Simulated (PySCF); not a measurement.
**NMR shielding calculation of C₅H₅ClO**

System: C₅H₅ClO, SMILES O=C1CC=C1CCl.
Method: GIAO PBE0/pcSseg-1 NMR shielding, non-relativistic, gas phase (PySCF 2.14.0).

The geometry comes from this level: GFN2-xTB. Figures and captions count atoms from 1; the log counts them from 0 in places.

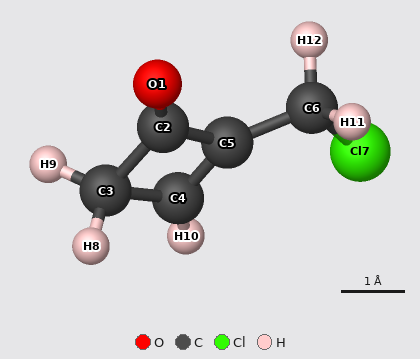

*The structure as given in the input (ball-and-stick view, seen at a tilt; atoms are numbered from 1 in the order of the input).*

Bond lengths as drawn: C–C 1.34 to 1.54 Å, C–Cl 1.79 Å, C–H 1.07 to 1.09 Å and C–O 1.19 Å.

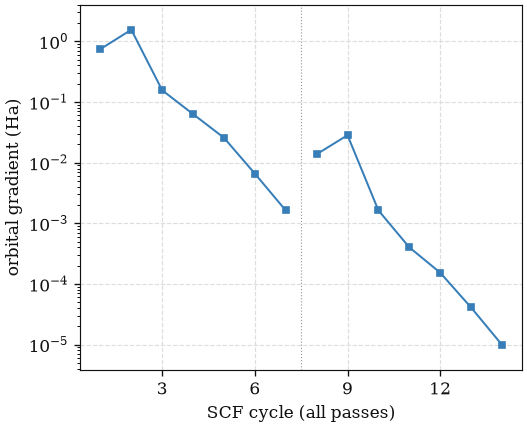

*Convergence of the self-consistent field: orbital gradient against the SCF cycle. The dotted line marks the change from a coarse to the final integration grid.*

The first 7 cycles use a coarse grid, the final grid takes over at cycle 8, and the field converges after 14 cycles in all.

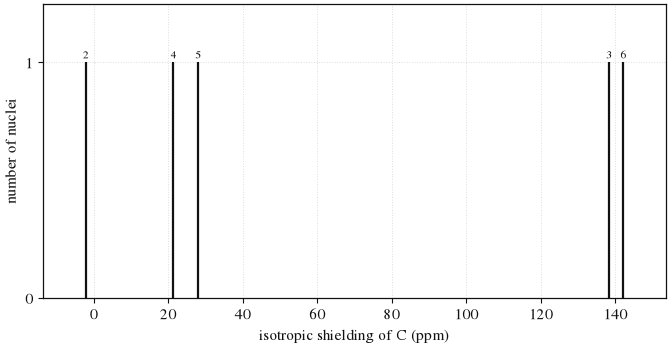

*Isotropic shieldings of the carbon nuclei in this fixed geometry, labelled by atom number; shielding grows to the right, so chemical shift grows to the left.*

The least shielded is C2 (−2.1 ppm), the most shielded C6 (142.1 ppm).

The input that produced these results follows, with the program's output.

The input
```
{"job": {"kind": "nmr", "xc": "PBE0", "basis": "pcSseg-1"}, "charge": 0, "multiplicity": 1}
O     -0.758799     2.070013    -0.899783
C     -0.719789     0.971040    -0.435572
C     -1.771304    -0.081727    -0.028551
C     -0.559199    -0.899260     0.358236
C      0.344896     0.027131    -0.002077
C      1.819078     0.137987     0.001231
Cl     2.577136    -1.341491     0.657614
H     -2.428455     0.217171     0.786666
H     -2.369704    -0.471803    -0.850494
H     -0.476387    -1.884785     0.776610
H      2.143248     0.975804     0.622803
H      2.200476     0.279233    -1.012708
```

The first line tells a small driver script what to run in PySCF; the rest is the geometry in Å.

Launch command:
```bash
OMP_NUM_THREADS=1 python <driver script> task.json out
```

What the program printed
```
coarse grid: 11240 points
cycle   1  E = -728.2337142031  dE =  1.194e+00  |g| = 7.450e-01  |ddm| = 3.386e+00
cycle   2  E = -727.8761167123  dE =  3.576e-01  |g| = 1.552e+00  |ddm| = 2.682e+00
cycle   3  E = -728.3414569751  dE = -4.653e-01  |g| = 1.560e-01  |ddm| = 2.038e+00
cycle   4  E = -728.3466066331  dE = -5.150e-03  |g| = 6.311e-02  |ddm| = 1.967e-01
cycle   5  E = -728.3473876136  dE = -7.810e-04  |g| = 2.568e-02  |ddm| = 7.232e-02
cycle   6  E = -728.3475468017  dE = -1.592e-04  |g| = 6.586e-03  |ddm| = 2.879e-02
cycle   7  E = -728.3475566590  dE = -9.857e-06  |g| = 1.628e-03  |ddm| = 6.482e-03
final grid: 105856 points
cycle   8  E = -728.3996824400  dE = -5.811e-06  |g| = 1.375e-02  |ddm| = 2.834e-02
cycle   9  E = -728.3995644907  dE =  1.179e-04  |g| = 2.833e-02  |ddm| = 3.635e-02
cycle  10  E = -728.3997189317  dE = -1.544e-04  |g| = 1.632e-03  |ddm| = 2.599e-02
cycle  11  E = -728.3997194554  dE = -5.238e-07  |g| = 4.013e-04  |ddm| = 1.654e-03
cycle  12  E = -728.3997194877  dE = -3.230e-08  |g| = 1.535e-04  |ddm| = 5.129e-04
cycle  13  E = -728.3997194933  dE = -5.597e-09  |g| = 4.091e-05  |ddm| = 1.707e-04
cycle  14  E = -728.3997194937  dE = -3.938e-10  |g| = 9.923e-06  |ddm| = 4.718e-05
converged SCF energy = -728.3997194937

GIAO shielding tensors (ppm)
atom      isotropic    diamagn.    paramagn.     s11        s22        s33       span
  0 O     -261.107     398.939    -660.046   -787.485   -320.983    325.147   1112.633
  1 C       -2.118     246.826    -248.944    -87.584     -5.326     86.554    174.138
  2 C      138.375     256.345    -117.970    115.898    145.415    153.812     37.914
  3 C       21.281     251.784    -230.503   -110.369      5.893    168.318    278.686
  4 C       28.116     261.882    -233.766    -63.189     47.688     99.848    163.037
  5 C      142.074     241.854     -99.780    124.608    135.384    166.230     41.622
  6 Cl     891.847    1145.725    -253.878    765.563    816.085   1093.893    328.330
  7 H       28.563      29.293      -0.729     26.002     26.945     32.743      6.741
  8 H       28.562      29.294      -0.732     26.010     26.942     32.734      6.724
  9 H       23.266      31.916      -8.650     17.215     24.127     28.457     11.241
 10 H       27.509      27.166       0.342     21.731     26.916     33.878     12.147
 11 H       27.508      27.159       0.349     21.733     26.914     33.877     12.144
```

Results in brief

- outcome: converged
- total energy: −728.399719 hartree
- HOMO: −7.54 eV
- LUMO: −1.64 eV
- dipole moment: 1.71 D
- isotropic shielding, O: −261.1 ppm
- isotropic shielding, C: −2.1 to 142.1 ppm
- isotropic shielding, Cl: 891.8 ppm
- isotropic shielding, H: 23.3 to 28.6 ppm
- hardware: 1 CPU thread, shared host
- wall time: 13 s
- peak memory: 0.71 GiB

Hardware: one thread of Arm Neoverse V2. The machine was shared with other jobs.
